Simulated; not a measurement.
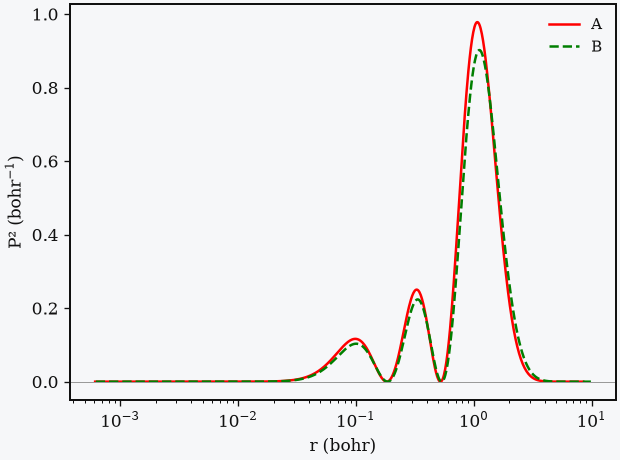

Two nuclei with the same 80 electrons, [Xe] 4f14 5d10 6s2, were computed: Pb²⁺; Tl⁺. The calculation used the in-house radial solver at this level: scalar-relativistic Kohn-Sham, LB94 model potential, spin-polarised, spherical densities, finite nucleus.

The plot shows P² of the 5d down orbital in both runs (large components where relativistic).

Q: Assign A and B.

Answer: A is Pb²⁺ (⟨r⟩ = 1.29 bohr, eigenvalue −45.2 eV); B is Tl⁺ (⟨r⟩ = 1.37 bohr, eigenvalue −29.4 eV). The larger nuclear charge pulls the orbital in.

Time and hardware: of two timed runs behind this, the shorter took 12 s of wall time and the longer 13 s, on one thread (processor not recorded).
